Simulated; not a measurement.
A series of calculations on C2H5BO and related structures

### Relaxation

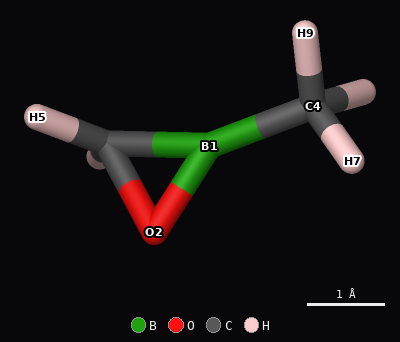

Starting structure of C₂H₅BO. Style: stick. Shown at a tilt.

It is one of the separated products of a reaction.

All numbers below come from RKS PBE0-D4/def2-TZVP.

Input file:
```yaml
crystal:
  periodic: [false, false, false]
  atoms:
    - {symbol: B, position_ang: [-0.815802, 0.141595, 0.106787]}
    - {symbol: O, position_ang: [-0.397017, 1.186203, -0.618520]}
    - {symbol: C, position_ang: [-0.393981, 1.380049, 0.867761]}
    - {symbol: C, position_ang: [-1.316219, -1.298149, -0.115606]}
    - {symbol: H, position_ang: [-1.098101, 2.142991, 1.187615]}
    - {symbol: H, position_ang: [0.608111, 1.496585, 1.272540]}
    - {symbol: H, position_ang: [-1.492628, -1.524391, -1.168578]}
    - {symbol: H, position_ang: [-0.561611, -1.994502, 0.264731]}
    - {symbol: H, position_ang: [-2.230390, -1.490526, 0.451663]}
basis:
  gaussian: {orbitals: def2-TZVP}
hamiltonian: {xc: pbe0, dispersion: d4}
relax: {f_tol: 0.005, max_steps: 200}
```

Run as
```bash
dft run in.yaml --threads 8 --pin off --events-out ev --progress --plain --max-ram 19148MiB
```

Where does the relaxation end?

Answer. The atom that moves furthest after the best rigid fit is H8 (0.088 Å). By element the largest moves are H 0.088 Å, O 0.081 Å, C 0.017 Å, B 0.004 Å. Some distances before and after: B1–O2 1.339 → 1.334 Å. The energy falls by 0.18 kJ/mol in 9 geometry steps. Largest force component: 0.22 eV/Å at the start, 0.0022 eV/Å at the end.

The structure at the end:

```xyz
9

B    -0.8128    0.1428    0.1044
O    -0.4738    1.2117   -0.6172
C    -0.3778    1.3757    0.8690
C    -1.3044   -1.3026   -0.1178
H    -1.0849    2.1053    1.2544
H     0.6443    1.5242    1.2071
H    -1.4174   -1.5503   -1.1745
H    -0.6068   -2.0115    0.3381
H    -2.2640   -1.4554    0.3849
```

After the run, drawn alike:

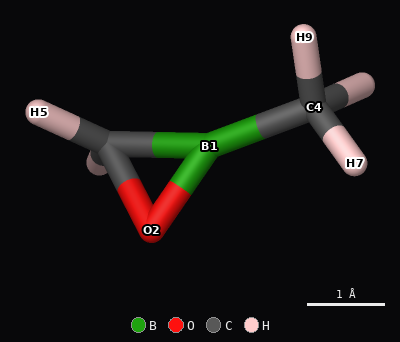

### Relaxation

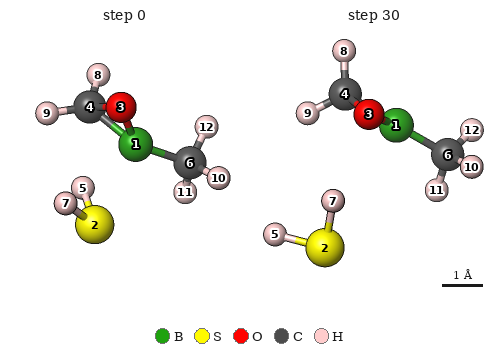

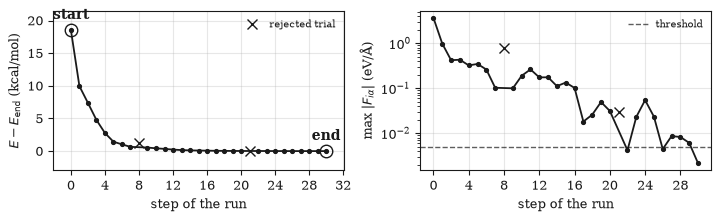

First and last geometry of a relaxation of C₂H₇BOS (started from a transition state, displaced along its imaginary mode), with the history of the run. A ball-and-stick model, seen at a tilt.

These are results of RKS PBE0-D4/def2-TZVP, not measurements. Set-up: force threshold 0.005 eV/Å; at most 200 steps.

Q: Did the run converge, and what did it change?

A: It converged. After 28 accepted moves (30 points after the start) the energy has fallen by 18.5 kcal/mol. The largest force component goes from 3.7 to 0.0021 eV/Å. The line search rejected the trial steps at points 8, 21 of the run, counted from 0. The forces were under the threshold at step 22 (counted from 0), but the run went on from there. The largest move after the best rigid fit is that of H5, 1.94 Å. Largest moves by element: H 1.94 Å, S 0.76 Å, B 0.62 Å, C 0.38 Å, O 0.20 Å. Near-neighbour distances that change, for instance: B1–H5 1.743 → 4.138 Å, B1–S2 2.310 → 3.672 Å, S2–H5 1.244 → 1.341 Å, O3–C4 1.463 → 1.499 Å. Bond angles that change, for instance: C4–B1–C6 139.6° → 158.1°, B1–C4–H8 115.8° → 122.8°, B1–C6–H12 104.9° → 111.2°. The run took 53 s on 8 threads of Arm Neoverse V1, with other jobs on the host.

### Reaction

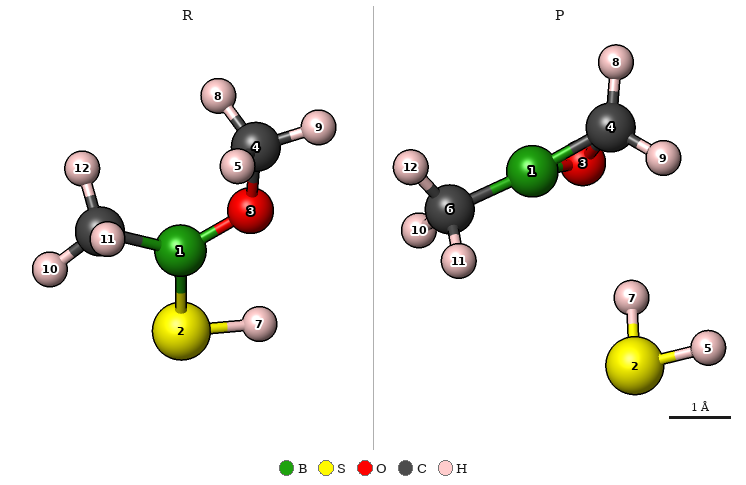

Reactant (R) and product (P) of one elementary step of C$_{2}$H$_{7}$BOS. The picture is a ball-and-stick view, seen at a tilt.

Stationary points at PBE0-D4/def2-TZVP, single-point energies with CCSD(T)/CBS, CCSD(T), PBE-QIDH (def2-TZVPP where no basis is named). The energies are electronic, without zero-point or thermal terms, and both ends are the minima reached downhill from the saddle, with any fragments still in contact. CCSD(T)/CBS stands for a frozen-core estimate: MP2 correlation extrapolated from def2-TZVPP and def2-QZVPP, CCSD(T) minus MP2 from the smaller set.

R:
```xyz
12

B     0.3191   -0.2630   -0.7084
S     1.1698   -0.6315   -2.2697
O     0.6714    0.8766   -0.0626
C     0.0638    1.2542    1.1553
H     0.1751    0.4766    1.9161
C    -0.7679   -1.2648   -0.1817
H     1.9549    0.4587   -2.2766
H    -1.0010    1.4635    1.0179
H     0.5583    2.1609    1.5032
H    -0.9229   -2.1157   -0.8458
H    -0.4891   -1.6554    0.8032
H    -1.7314   -0.7600   -0.0510
```

P:
```xyz
12

B    -0.8168    0.1248    0.1196
S     2.6296   -0.5590   -0.9464
O    -0.4334    1.1715   -0.6221
C    -0.4092    1.3791    0.8621
H     3.3084    0.2911   -0.1616
C    -1.2893   -1.3275   -0.0813
H     1.7193    0.3746   -1.2726
H    -1.1243    2.1295    1.1873
H     0.5968    1.5212    1.2485
H    -1.4786   -1.5672   -1.1290
H    -0.5132   -2.0037    0.2921
H    -2.1892   -1.5344    0.5033
```

> What is the transition state like, and how high is the barrier?

Counted by bonded pieces, R holds C₂H₇BOS and P holds C₂H₅BO + H₂S. From R over the saddle to P, bonds form: B1–C4 (2.42 → 1.61 → 1.51 Å), S2–H5 (4.44 → 1.54 → 1.34 Å). Bonds break: B1–S2 (1.82 → 2.13 → 3.67 Å), C4–H5 (1.09 → 1.70 → 4.01 Å). The saddle has one imaginary mode, 874i cm⁻¹. With CCSD(T)/CBS the barrier is 72.6 kcal/mol from R and 21.9 kcal/mol from P, and P lies 50.7 kcal/mol above R. By Pauling bond orders of the changing bonds the saddle lies closer to P, the higher end, as Hammond's postulate suggests.

```tsv
level	barrier from R (kcal/mol)	barrier from P (kcal/mol)	P less R (kcal/mol)
CCSD(T)/CBS	72.6	21.9	50.7
CCSD(T)	72.5	22.2	50.3
PBE-QIDH	70.7	18.1	52.7
```

Against CCSD(T)/CBS, CCSD(T) comes closest on the barrier from R (−0.1 kcal/mol) and PBE-QIDH misses most (−1.8 kcal/mol).

Saddle geometry:

```xyz
12

B    -0.1492    0.0084   -0.2551
S     1.8172   -0.5370   -0.8590
O    -0.5196    1.2889   -0.6374
C     0.0045    1.2905    0.6998
H     1.2107    0.1269    0.3906
C    -0.9853   -1.3053   -0.0989
H     2.1115    0.6770   -1.3544
H    -0.7432    1.4009    1.4847
H     0.8683    1.9446    0.8207
H    -1.2349   -1.7241   -1.0779
H    -0.4568   -2.0788    0.4644
H    -1.9230   -1.0921    0.4226
```

The saddle point in the same view, with dashed sticks for the bonds that form or break:

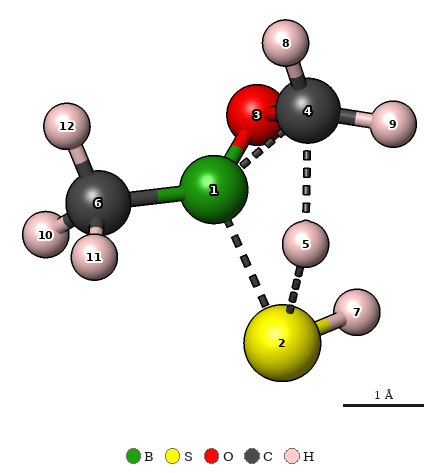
